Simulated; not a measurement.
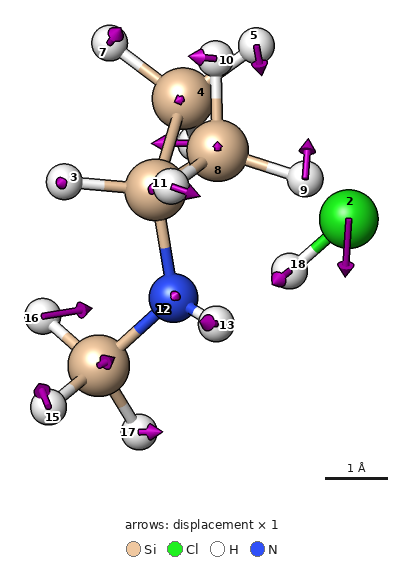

This is a relaxation of Si4NH12Cl. The starting structure is drawn; purple arrows show the displacements, at their true length. The two geometries are superimposed by the best rigid fit.

The picture is a ball-and-stick view, seen from a free direction.

The run was meant to prepare an end point of a later path (reaction) calculation, from a guessed geometry; whether the relaxed structure still is that end point isn't judged here.

These are results of an electronic-structure code, RKS PBE0/6-31G*, not measurements.

Input
```yaml
crystal:
  periodic: [false, false, false]
  atoms:
    - { symbol: Si, position_ang: [0.235521, -0.742488, -0.391437] }
    - { symbol: Cl, position_ang: [-1.796724, -0.319318, 2.229977] }
    - { symbol: H, position_ang: [1.314942, -0.760081, -1.433297] }
    - { symbol: Si, position_ang: [-0.410922, 1.51865, -0.247602] }
    - { symbol: H, position_ang: [-1.891996, 1.670812, -0.276679] }
    - { symbol: H, position_ang: [0.126074, 2.184128, 0.975536] }
    - { symbol: H, position_ang: [0.146084, 2.230982, -1.438534] }
    - { symbol: Si, position_ang: [-1.441848, -2.152707, -1.229884] }
    - { symbol: H, position_ang: [-2.394913, -2.588597, -0.170966] }
    - { symbol: H, position_ang: [-2.199464, -1.42891, -2.29119] }
    - { symbol: H, position_ang: [-0.831153, -3.371224, -1.838197] }
    - { symbol: "N", position_ang: [0.972967, -1.451386, 1.090569] }
    - { symbol: H, position_ang: [0.457479, -2.244309, 1.460506] }
    - { symbol: Si, position_ang: [2.685114, -1.440887, 1.43653] }
    - { symbol: H, position_ang: [3.409745, -2.63349, 0.899922] }
    - { symbol: H, position_ang: [3.248231, -0.209669, 0.818193] }
    - { symbol: H, position_ang: [2.906523, -1.406247, 2.911369] }
    - { symbol: H, position_ang: [-0.479558, -0.38036, 2.436782] }
basis:
  gaussian: { orbitals: "6-31G*" }
hamiltonian:
  xc: pbe0
relax:
  f_tol: 0.03
  max_steps: 50
output:
  orbitals: {}
```

Command:
```bash
dft run input.yaml --threads 4 --pin off --max-ram 5120MiB --backend cpu --events-out ev --progress --plain --runs-dir out
```

**What happened in the run?**

The largest move after the best rigid fit is that of Cl2, 1.10 Å. Largest moves by element: Cl 1.10 Å, H 0.99 Å, Si 0.38 Å, N 0.19 Å. Among the contacts that change: N12–Si14 1.747 → 1.771 Å, Cl2–H18 1.335 → 1.348 Å, Si1–N12 1.801 → 1.792 Å, Si1–Si4 2.356 → 2.349 Å. Bond angles that change, for instance: Si4–Si1–N12 116.1° → 111.1°, Si1–N12–Si14 124.2° → 120.0°, H3–Si1–N12 105.8° → 109.4°. Among other motions, groups turn about Si1–Si4 by about 25°, Si1–N12 by about 25°, Si1–Si8 by about 20°. The energy falls by 0.329 eV in 17 accepted moves (18 points after the start). The largest force component goes from 0.92 to 0.021 eV/Å. The line search rejected the trial step at point 9 of the run, counted from 0.

Limits of the set-up: the start holds two separate molecules, 2.3 Å apart at their closest, whose relative position is a soft coordinate and is computed without a dispersion correction.

Time and hardware: the PBE0/6-31G* relaxation behind this (18 atoms in its input) took 80 s on 4 threads of Arm Neoverse V1, with a peak memory of 0.42 GiB. The host was shared, and the program was a development build.
